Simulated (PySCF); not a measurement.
# NMR shielding calculation of C6H9NSi

C6H9NSi, computed with GIAO HCTH407/ANO-RCC-VDZP NMR shielding, non-relativistic, gas phase (PySCF 2.14.0).

The geometry comes from this level: GFN2-xTB. It belongs to a series of runs on one base structure; here: HCTH407/ANO-RCC-VDZP; conv 1e-06. Figures and captions count atoms from 1; the log counts them from 0 in places.

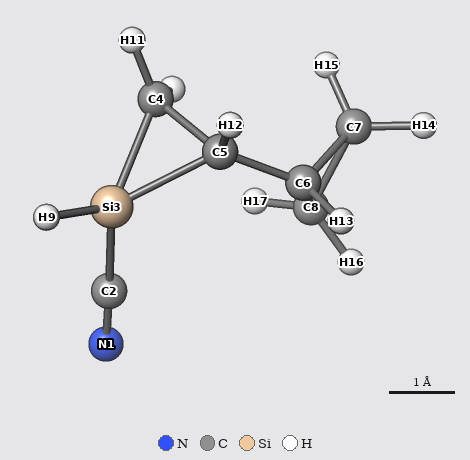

Fig. 1: The structure (ball-and-stick view, seen at a tilt; atoms are numbered from 1 in the order of the input).

### Input file
```
{"job": {"kind": "nmr", "xc": "HCTH407", "basis": "ANO-RCC-VDZP", "pop": false, "scf": {"conv": 1e-06}}, "charge": 0, "multiplicity": 1}
N      0.607367    -1.228875    -3.260011
C      1.029284    -1.135971    -2.197724
Si     1.754808    -1.000833    -0.502341
C      0.534630    -1.298209     0.899588
C      0.869958     0.185323     0.685944
C     -0.188219     1.153193     0.264284
C     -1.582284     1.063819     0.820733
C     -1.327573     0.754457    -0.622719
H      3.166783    -1.317960    -0.435621
H     -0.478092    -1.603136     0.677096
H      0.879347    -1.726759     1.830621
H      1.490609     0.601897     1.475083
H      0.202349     2.154524     0.115207
H     -2.097642     1.978543     1.071510
H     -1.809068     0.243923     1.485493
H     -1.662958     1.459829    -1.367499
H     -1.396298    -0.271736    -0.949556
```

The first line tells a small driver script what to run in PySCF; the rest is the geometry in Å.

Run on 1 CPU thread, shared host.

Launch command:
```bash
OMP_NUM_THREADS=1 python <driver script> task.json out
```

### Output
```
final grid: 138520 points
cycle   1  E = -578.0270010972  dE =  9.058e-01  |g| = 6.918e-01  |ddm| = 5.809e+00
cycle   2  E = -577.5170606523  dE =  5.099e-01  |g| = 1.505e+00  |ddm| = 2.794e+00
cycle   3  E = -578.1347869456  dE = -6.177e-01  |g| = 3.697e-01  |ddm| = 2.097e+00
cycle   4  E = -578.1631095436  dE = -2.832e-02  |g| = 1.401e-01  |ddm| = 4.123e-01
cycle   5  E = -578.1671705076  dE = -4.061e-03  |g| = 5.593e-02  |ddm| = 2.156e-01
cycle   6  E = -578.1680750851  dE = -9.046e-04  |g| = 1.557e-02  |ddm| = 8.359e-02
cycle   7  E = -578.1681410997  dE = -6.601e-05  |g| = 2.760e-03  |ddm| = 2.073e-02
cycle   8  E = -578.1681432160  dE = -2.116e-06  |g| = 8.409e-04  |ddm| = 4.237e-03
cycle   9  E = -578.1681433940  dE = -1.780e-07  |g| = 3.127e-04  |ddm| = 1.235e-03
converged SCF energy = -578.1681433940

GIAO shielding tensors (ppm)
atom      isotropic    diamagn.    paramagn.     s11        s22        s33       span
  0 N      -63.827     335.933    -399.759   -252.743   -243.657    304.921    557.664
  1 C       72.873     260.030    -187.157    -33.209    -32.775    284.602    317.810
  2 Si     535.213     890.387    -355.174    453.087    459.368    693.183    240.096
  3 C      186.933     242.563     -55.630    167.134    187.124    206.542     39.408
  4 C      165.154     241.084     -75.930    132.706    160.643    202.113     69.407
  5 C      174.287     241.024     -66.737    140.594    163.754    218.514     77.920
  6 C      182.445     244.791     -62.347    157.160    177.522    212.653     55.493
  7 C      185.419     245.821     -60.402    159.069    183.087    214.101     55.033
  8 H       28.555      29.513      -0.959     22.666     26.514     36.484     13.818
  9 H       31.106      34.135      -3.029     25.755     31.030     36.532     10.777
 10 H       30.903      30.870       0.033     25.396     26.169     41.145     15.748
 11 H       29.594      31.112      -1.517     23.521     27.469     37.794     14.273
 12 H       30.150      31.906      -1.755     22.907     27.787     39.758     16.851
 13 H       31.143      30.659       0.485     25.102     26.745     41.583     16.481
 14 H       31.296      33.237      -1.941     24.989     30.658     38.240     13.251
 15 H       31.190      32.641      -1.450     25.508     26.652     41.412     15.904
 16 H       31.370      36.555      -5.185     25.860     30.631     37.619     11.759
```

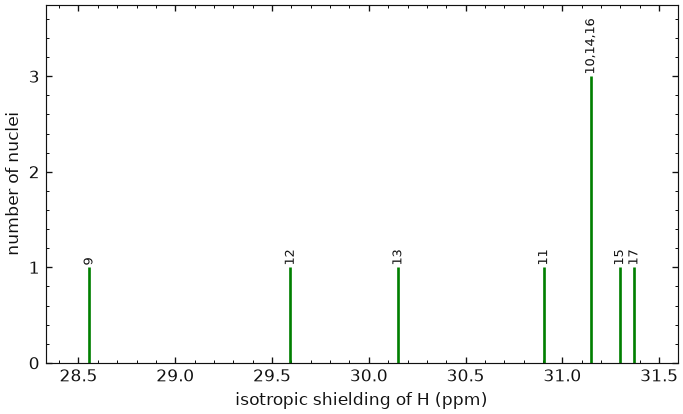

Fig. 2: Isotropic shieldings of the hydrogen nuclei in this fixed geometry, labelled by atom number; shielding grows to the right, so chemical shift grows to the left. The least shielded is H9 (28.6 ppm), the most shielded H17 (31.4 ppm).

### Results in brief

- outcome: converged
- total energy: −578.168143 hartree
- HOMO: −5.91 eV
- LUMO: −1.74 eV
- dipole moment: 3.75 D
- isotropic shielding, N: −63.8 ppm
- isotropic shielding, C: 72.9 to 186.9 ppm
- isotropic shielding, Si: 535.2 ppm
- isotropic shielding, H: 28.6 to 31.4 ppm
- wall time: 75 s
- peak memory: 0.68 GiB

### Remarks

Settings chosen away from the usual ones: HCTH407/ANO-RCC-VDZP; conv 1e-06.

Hardware used: one thread of Arm Neoverse V2. The machine was shared with other jobs.
